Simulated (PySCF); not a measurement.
# Excited-state calculation, with input and output: C3H9PSi

The run: excited-state calculation of C3H9PSi, SMILES C=C(C)[SiH2]P. Method and program: TDDFT PBE0/def2-SVPD, vertical, gas phase, core orbitals frozen in the response (PySCF 2.14.0).

The geometry comes from this level: GFN2-xTB.

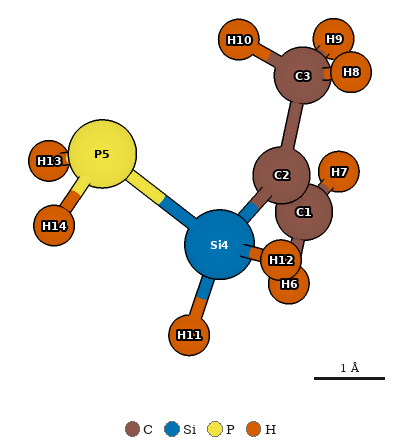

*The input geometry (ball-and-stick view, seen at a tilt; atoms are numbered from 1 in the order of the input).*

Bond lengths as drawn: C–C 1.33 to 1.50 Å, C–H 1.08 to 1.09 Å, C–Si 1.89 Å, H–P 1.38 Å, H–Si 1.47 Å and P–Si 2.25 Å.

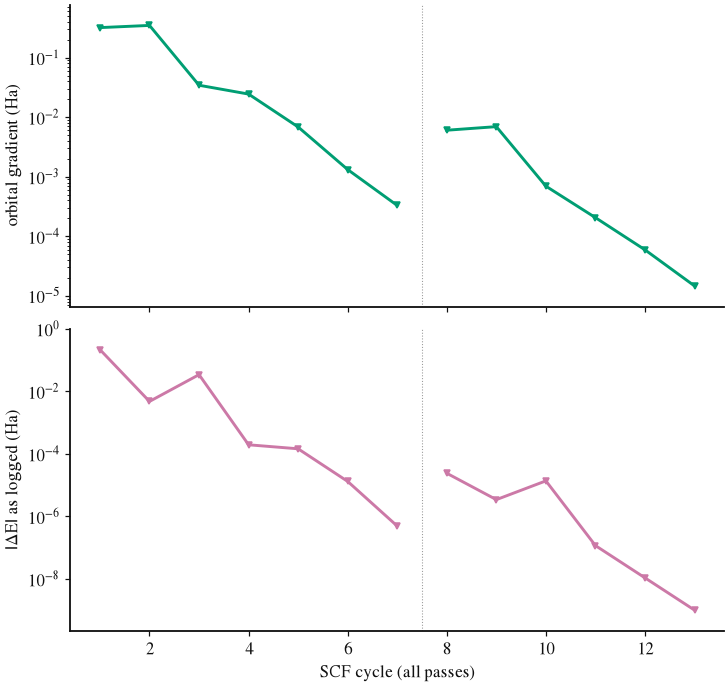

*Convergence of the self-consistent field: orbital gradient and size of the energy change against the SCF cycle. The dotted line marks the change from a coarse to the final integration grid.*

The first 7 cycles use a coarse grid, the final grid takes over at cycle 8, and the field converges after 13 cycles in all.

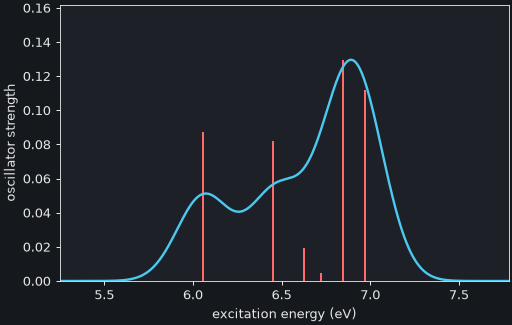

*Computed excitations as sticks (degenerate states added up, dark ones marked on the axis), with a Gaussian envelope of 0.35 eV full width at half maximum, scaled to the tallest.*

Of the 6 states the lowest lies at 6.06 eV (f = 0.087); the strongest line is at 6.85 eV, or 181 nm (f = 0.130).

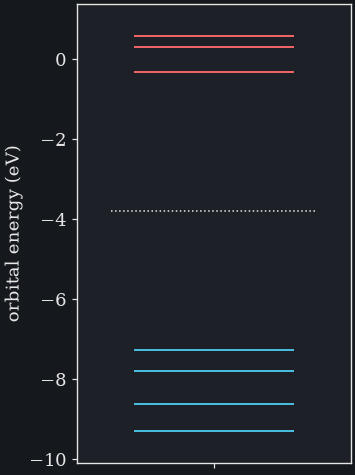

*Orbital energies near the frontier; the dotted line parts filled from empty levels, and levels within 0.02 eV of each other stand side by side.*

Highest filled −7.28 eV, lowest empty −0.32 eV, 6.96 eV apart.

The input that produced these results follows, with the program's output.

**Input**
```
{"job": {"kind": "uv", "xc": "PBE0", "basis": "def2-SVPD", "nstates": 6, "ntriplets": 2}, "charge": 0, "multiplicity": 1}
C     -1.604646    -1.226443     0.109979
C     -0.798895    -0.179891    -0.005489
C     -1.095395     1.119637     0.677490
Si     0.799401    -0.232480    -1.016439
P      2.395937     0.677791     0.275299
H     -1.396629    -2.163854    -0.377620
H     -2.511252    -1.190621     0.696330
H     -1.239563     1.906746    -0.062274
H     -1.987595     1.051759     1.297302
H     -0.250097     1.411418     1.303488
H      1.080927    -1.610660    -1.438161
H      0.704168     0.628949    -2.203316
H      2.447980    -0.370031     1.178885
H      3.454981     0.177207    -0.457641
```

The first line tells a small driver script what to run in PySCF; the rest is the geometry in Å.

Run as:
```bash
OMP_NUM_THREADS=1 python <driver script> task.json out
```

**What the program printed**
```
coarse grid: 12088 points
cycle   1  E = -749.7621872439  dE =  2.163e-01  |g| = 3.189e-01  |ddm| = 4.827e+00
cycle   2  E = -749.7574371865  dE =  4.750e-03  |g| = 3.471e-01  |ddm| = 1.133e+00
cycle   3  E = -749.7916175410  dE = -3.418e-02  |g| = 3.436e-02  |ddm| = 5.524e-01
cycle   4  E = -749.7918123096  dE = -1.948e-04  |g| = 2.442e-02  |ddm| = 1.005e-01
cycle   5  E = -749.7919573346  dE = -1.450e-04  |g| = 6.848e-03  |ddm| = 4.487e-02
cycle   6  E = -749.7919704498  dE = -1.312e-05  |g| = 1.320e-03  |ddm| = 1.219e-02
cycle   7  E = -749.7919709391  dE = -4.893e-07  |g| = 3.295e-04  |ddm| = 3.205e-03
final grid: 105824 points
cycle   8  E = -749.8822517395  dE = -2.394e-05  |g| = 6.041e-03  |ddm| = 1.000e-01
cycle   9  E = -749.8822483125  dE =  3.427e-06  |g| = 6.936e-03  |ddm| = 2.046e-02
cycle  10  E = -749.8822619627  dE = -1.365e-05  |g| = 6.944e-04  |ddm| = 1.095e-02
cycle  11  E = -749.8822620788  dE = -1.161e-07  |g| = 2.059e-04  |ddm| = 1.258e-03
cycle  12  E = -749.8822620896  dE = -1.078e-08  |g| = 5.933e-05  |ddm| = 4.671e-04
cycle  13  E = -749.8822620906  dE = -1.000e-09  |g| = 1.468e-05  |ddm| = 1.371e-04
converged SCF energy = -749.8822620906

Static polarisability (au): isotropic 92.276, principal 76.139 87.418 113.272

Singlet excitations
state   eV       nm        f      main configurations
  1   6.0594    204.6   0.08741   H->L 0.80, H-1->L 0.10
  2   6.4535    192.1   0.08221   H->L+1 0.40, H->L+2 0.38
  3   6.6266    187.1   0.01934   H->L+2 0.45, H->L+1 0.45
  4   6.7228    184.4   0.00451   H-2->L 0.85
  5   6.8451    181.1   0.12958   H-1->L 0.53, H->L+3 0.19, H-1->L+1 0.18
  6   6.9705    177.9   0.11193   H->L+3 0.37, H-1->L 0.27, H-1->L+1 0.13

Triplet excitations (Tamm-Dancoff, eV): 4.2072 5.5142
```

**Results in brief**

- outcome: converged
- total energy: −749.882262 hartree
- HOMO: −7.28 eV
- LUMO: −0.32 eV
- dipole moment: 0.69 D
- mean polarisability: 92.28 a.u.
- lowest singlet excitation: 6.06 eV
- hardware: 1 CPU thread, shared host
- wall time: 17 s
- peak memory: 0.8 GiB

Hardware: one thread of Arm Neoverse V1. The machine was shared with other jobs.
